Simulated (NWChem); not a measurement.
Coordinates of C₂H₃Cl₂Si⁺ (Å):

```xyz
8

C     -0.7346     2.1956     1.2541
C     -0.5339     1.0422     1.5805
Si    -0.0180     0.3629    -0.3442
Cl    -1.4070    -1.0435    -0.6300
Cl     1.8360    -0.3060    -0.0210
H     -0.8829     3.1751     0.8582
H     -0.4975     0.2690     2.3221
H     -0.0985     1.4780    -1.2658
```

Unscaled harmonic wavenumbers and double-harmonic intensities, HF/6-31G(d) in NWChem, at a geometry relaxed at this level, isolated molecule. Lorentzian lines of 8 cm⁻¹ full width. Close modes add up in the curve.

> Predict the infrared spectrum.

The most intense lines lie at 912.3 cm⁻¹ (345.0 km/mol), 889.9 cm⁻¹ (299.0 km/mol) and 3454.4 cm⁻¹ (273.1 km/mol). It has no imaginary mode, so it is a minimum.

| cm⁻¹ | km/mol |
| --- | --- |
| 92.2 | 1.6 |
| 107.8 | 106.2 |
| 175.7 | 0.0 |
| 201.0 | 0.4 |
| 236.6 | 21.4 |
| 391.3 | 146.2 |
| 581.4 | 63.7 |
| 694.0 | 120.7 |
| 761.9 | 0.3 |
| 807.8 | 5.6 |
| 847.7 | 60.5 |
| 889.9 | 299.0 |
| 912.3 | 345.0 |
| 1041.9 | 9.6 |
| 2058.6 | 116.5 |
| 2545.4 | 41.2 |
| 3454.4 | 273.1 |
| 3581.9 | 45.0 |

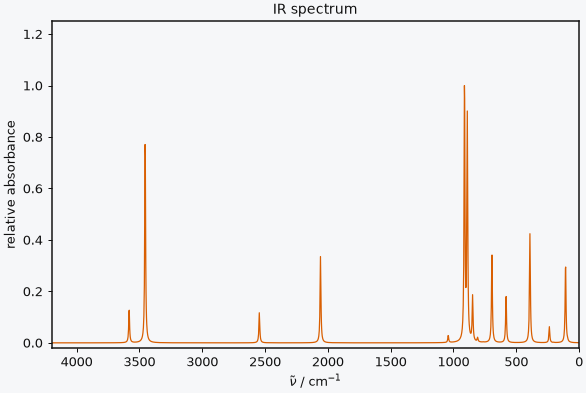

Known limits of this run: double-zeta basis; one conformer of a flexible molecule; Hartree-Fock puts harmonic wavenumbers well above measured bands, often by about a tenth and by far more where static correlation matters.

The NWChem run behind this (8 atoms in its input) took 7.3 min on one thread of Intel Xeon 6975P-C (Granite Rapids). Command: `nwchem c2h3cl2si.nw > c2h3cl2si.out`. The host was shared with other jobs.
